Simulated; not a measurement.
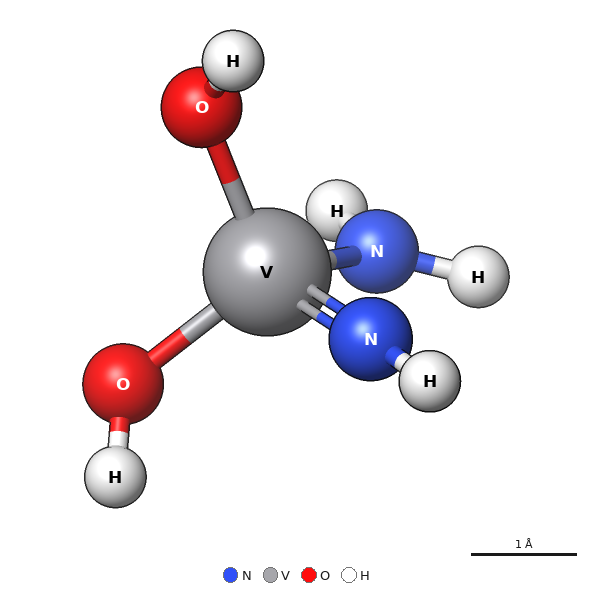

The picture shows the input geometry.

The calculation was set up as follows.

```yaml
crystal:
  periodic: [false, false, false]
  atoms:
    - {symbol: N, position_ang: [-1.106295, 0.505557, -0.902980]}
    - {symbol: V, position_ang: [0.070168, 0.208235, 0.151201]}
    - {symbol: N, position_ang: [0.502591, -1.542931, -0.145777]}
    - {symbol: O, position_ang: [-0.482825, 0.443638, 1.824334]}
    - {symbol: O, position_ang: [1.475928, 1.259159, -0.131704]}
    - {symbol: H, position_ang: [-1.848097, 0.760763, -1.539476]}
    - {symbol: H, position_ang: [1.229360, -1.992708, 0.394533]}
    - {symbol: H, position_ang: [0.089773, -2.165972, -0.818772]}
    - {symbol: H, position_ang: [-1.395243, 0.624213, 2.055292]}
    - {symbol: H, position_ang: [1.547842, 1.848844, -0.883749]}
basis:
  gaussian: {orbitals: "6-31G*"}
hamiltonian: {xc: {name: BLYP}, dispersion: d3bjatm}
md: {timestep: 1 fs, n_steps: 20, ensemble: nve, temperature: 1500, initial_velocities: maxwell_boltzmann, seed: 330}
```

It was started with:

```sh
dft run in.yaml --threads 4 --pin off --events-out ev --progress --plain --max-ram 10444MiB
```

Result (its end):

```
mean field -32843.53851954 eV, -1206.9777784431 hartree, gradient 2.0e-5 eV, S^2 0.000000; 1 other end points of the search recorded, 0 dependent functions left out
the calculation of the forces begins
reference -32843.53896546 eV, -1206.9777948302 hartree; 29, 29 occupied and 77, 77 virtual orbitals, 1288 factors
md step    20: t =    20.00 fs  T =   966.4 K  F+E_penalty+E_count = -32843.95755530 eV  E_kin = 0.999362 eV  conserved = -32842.95819280 eV  (28 SCF iters, 3 dispersion substeps)
Total energy: -32843.95800121 eV, -1206.9931941102 hartree
Atom 0 at    -1.190516     0.639875    -1.040468 Å, force     0.757051    -0.890287     0.638533 eV/Å
Atom 1 at     0.022545     0.232112     0.070119 Å, force     0.862919     0.237291     1.171527 eV/Å
Atom 2 at     0.530453    -1.602422     0.051974 Å, force    -0.630909    -0.367901    -1.162268 eV/Å
Atom 3 at    -0.345378     0.364042     1.845388 Å, force    -2.243298    -1.044084     0.138394 eV/Å
Atom 4 at     1.533223     1.283466    -0.016368 Å, force    -0.550910     0.282573    -2.679197 eV/Å
Atom 5 at    -2.207820     0.483767    -1.090038 Å, force    -0.056707     0.206783    -0.167653 eV/Å
Atom 6 at     1.152230    -1.920037     0.807896 Å, force    -0.024544     0.077173    -0.178506 eV/Å
Atom 7 at     0.334863    -2.394941    -0.617886 Å, force     0.183040     1.012880     0.761986 eV/Å
Atom 8 at    -1.196731    -0.142965     2.184857 Å, force     1.925914     1.173131    -0.750196 eV/Å
Atom 9 at     1.640025     1.680407    -0.981529 Å, force    -0.222556    -0.687561     2.227381 eV/Å
Dipole moment:    -0.348236    -0.510066    -0.114643 e Å
```

The run converged.

A run of the calculation behind this (10 atoms in its input) needed 29 s on 4 threads of Arm Neoverse V2. The host was shared, so the time is rough. The program was a development build.
